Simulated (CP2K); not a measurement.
# C2H3Cl2Si (SMILES [H]/[C]=C/[SiH](Cl)Cl): GFN2-xTB

Aim: the vertical ionisation energy of C2H3Cl2Si at GFN2-xTB, from 2 runs. 

The calculation is run with CP2K 2026.2.

2 further runs of the same task are left out: 2 set aside as unsound or not needed.

### Step 1. The system as given

C2H3Cl2Si has 8 atoms, charge 0, and is taken as a doublet. As SMILES, `[H]/[C]=C/[SiH](Cl)Cl`. Geometry: relaxed at PBE0-D4/def2-TZVP. This is one conformer, not always the lowest.

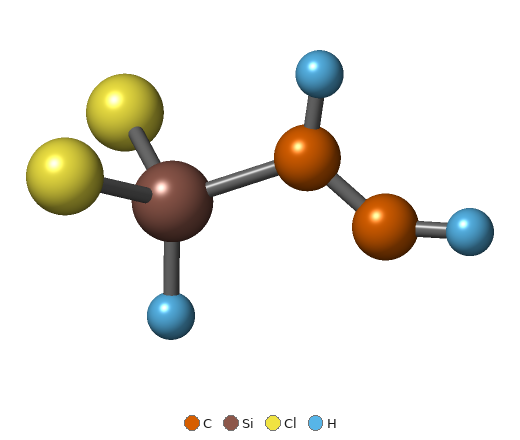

The structure, seen from a chosen angle (carbon orange, silicon brown, chlorine yellow, hydrogen blue).

### Step 2. A single-point energy at GFN2-xTB

Input file molecule.inp:

```
&GLOBAL
   PROJECT_NAME molecule
   RUN_TYPE ENERGY
   PRINT_LEVEL MEDIUM
&END GLOBAL

&FORCE_EVAL
   METHOD Quickstep
   &DFT
      CHARGE 0
      MULTIPLICITY 2
      UKS T
      &QS
         METHOD XTB
         EPS_DEFAULT 1.0E-10
         &XTB
            GFN_TYPE TBLITE
            &TBLITE
               METHOD GFN2
            &END TBLITE
            CHECK_ATOMIC_CHARGES F
         &END XTB
      &END QS
      ! isolated system
      &POISSON
         PERIODIC NONE
         POISSON_SOLVER ANALYTIC
      &END POISSON
      &SCF
         SCF_GUESS ATOMIC
         EPS_SCF 1.0E-06
         MAX_SCF 150
         ADDED_MOS 4
         &DIAGONALIZATION
            ALGORITHM STANDARD
         &END DIAGONALIZATION
         &MIXING
            METHOD DIRECT_P_MIXING
            ALPHA 0.4
         &END MIXING
         &SMEAR ON
            METHOD FERMI_DIRAC
            ELECTRONIC_TEMPERATURE [K] 300
            FIXED_MAGNETIC_MOMENT 1.0
         &END SMEAR
      &END SCF
      ! extra output
      &PRINT
         &MOMENTS
            PERIODIC F
            REFERENCE COM
            MAX_MOMENT 1
         &END MOMENTS
         &MO ON
            ENERGIES T
            OCCUPATION_NUMBERS T
            NDIGITS 6
            &EACH
               QS_SCF 0
            &END EACH
            ADD_LAST NUMERIC
         &END MO
         &HIRSHFELD OFF
         &END HIRSHFELD
      &END PRINT
   &END DFT
   &SUBSYS
      &CELL
         ABC [angstrom] 19.2 20.5 19.7
         PERIODIC NONE
      &END CELL
      &COORD
         C      8.557300    11.694900    10.650350
         C      8.830900    10.424200    10.728950
         Si     9.326100     9.509300     9.199950
         Cl     8.011400     7.978500     8.860150
         Cl    11.188600     8.701600     9.456450
         H      8.252000    12.521500    11.276650
         H      8.774900     9.883000    11.680050
         H      9.347000    10.390700     8.019950
      &END COORD
   &END SUBSYS
&END FORCE_EVAL
```

On the command line:

```console
OMP_NUM_THREADS=1 cp2k.psmp -i molecule.inp -o molecule.out
```

The log of the run:

```text
CP2K| version string:                                       CP2K version 2026.2
[...]
 GLOBAL| Method name                                                        CP2K
[...]
 GLOBAL| Run type                                                         ENERGY
[...]
                             - Atoms:                                          8
[...]
                             - Spherical basis functions:                     38
[...]
 Number of electrons:                                                         15
[...]
  *** SCF run converged in    23 steps ***
[...]
  Fermi energy:                                                -0.31947127096830
[...]
 TB_DIPOLE| Moment [Debye]         -0.54264303       2.07890083       0.37114235
 TB_DIPOLE| Derivative [a.u.]       0.00000000       0.00000000       0.00000000
[...]
 ENERGY| Total FORCE_EVAL ( QS ) energy [hartree]            -16.599240965437655
[...]
```

Wall time 0.34 s (1 thread of Arm Neoverse V1, shared host).

### Step 3. The singlet cation, same level

Input file qs.inp:

```
&GLOBAL
   PROJECT qs
   RUN_TYPE ENERGY
   PRINT_LEVEL MEDIUM
&END
&FORCE_EVAL
   METHOD Quickstep
   &DFT
      CHARGE 1
      ! Quickstep
      &QS
         METHOD XTB
         EPS_DEFAULT 1.0E-10
         &XTB
            GFN_TYPE TBLITE
            &TBLITE
               METHOD GFN2
            &END
            CHECK_ATOMIC_CHARGES F
         &END
      &END
      ! cluster boundary conditions
      &POISSON
         PERIODIC NONE
         POISSON_SOLVER ANALYTIC
      &END
      ! self-consistent field
      &SCF
         SCF_GUESS ATOMIC
         EPS_SCF 1.0E-06
         MAX_SCF 150
         ADDED_MOS 4
         &DIAGONALIZATION
            ALGORITHM STANDARD
         &END
         &MIXING
            METHOD DIRECT_P_MIXING
            ALPHA 0.4
         &END
      &END
      ! extra output
      &PRINT
         &MOMENTS
            PERIODIC F
            REFERENCE COM
            MAX_MOMENT 1
         &END
         &MO ON
            ENERGIES T
            OCCUPATION_NUMBERS T
            NDIGITS 6
            &EACH
               QS_SCF 0
            &END
            ADD_LAST NUMERIC
         &END
         &HIRSHFELD OFF
         &END
      &END
   &END
   &SUBSYS
      ! vacuum box
      &CELL
         ABC 19.2 20.5 19.7
         PERIODIC NONE
      &END
      &COORD
         C      8.557300    11.694900    10.650350
         C      8.830900    10.424200    10.728950
         Si     9.326100     9.509300     9.199950
         Cl     8.011400     7.978500     8.860150
         Cl    11.188600     8.701600     9.456450
         H      8.252000    12.521500    11.276650
         H      8.774900     9.883000    11.680050
         H      9.347000    10.390700     8.019950
      &END
   &END
&END
```

On the command line:

```console
OMP_NUM_THREADS=1 cp2k.psmp -i qs.inp -o qs.out
```

The log of the run:

```text
CP2K| version string:                                       CP2K version 2026.2
[...]
 GLOBAL| Method name                                                        CP2K
[...]
 GLOBAL| Run type                                                         ENERGY
[...]
                             - Atoms:                                          8
[...]
                             - Spherical basis functions:                     38
[...]
 Number of electrons:                                                         28
[...]
  *** SCF run converged in    28 steps ***
[...]
  Fermi energy:                                                -0.58999555441483
[...]
 TB_DIPOLE| Moment [Debye]         -2.05169335       6.15297010       3.47325782
 TB_DIPOLE| Derivative [a.u.]       0.00000000       0.00000000       0.00000000
[...]
 ENERGY| Total FORCE_EVAL ( QS ) energy [hartree]            -16.129963664911195
[...]
```

Run time: 0.3 s. Hardware: 1 thread of Arm Neoverse V1, shared host.

### Step 4. Summary of results

At GFN2-xTB:

```
                                                    quantity          value
                             doublet C2H3Cl2Si: total energy   -16.59924 Eh
doublet C2H3Cl2Si: dipole moment (from atomic charges alone)         2.18 D
       doublet C2H3Cl2Si: HOMO energy (highest over α and β)       -9.66 eV
        doublet C2H3Cl2Si: LUMO energy (lowest over α and β)       -8.59 eV
                        doublet C2H3Cl2Si: dispersion energy  -16.83 kJ/mol
                                singlet cation: total energy   -16.12996 Eh
                                 singlet cation: HOMO energy      -16.41 eV
                                 singlet cation: LUMO energy      -15.70 eV
                               singlet cation: HOMO–LUMO gap        0.71 eV
                           singlet cation: dispersion energy  -14.71 kJ/mol
          vertical ionisation energy (to the singlet cation)      12.770 eV
```

**Reading.** Removing an electron at fixed nuclei costs 12.77 eV (1232 kJ/mol). Only the singlet of the ionised species was computed; a triplet could lie lower. No empirical shift is applied, and without it xTB methods put this difference several eV too high. The dipole (doublet C2H3Cl2Si) comes from point charges on the atoms alone, without atomic dipoles, so it is partial.
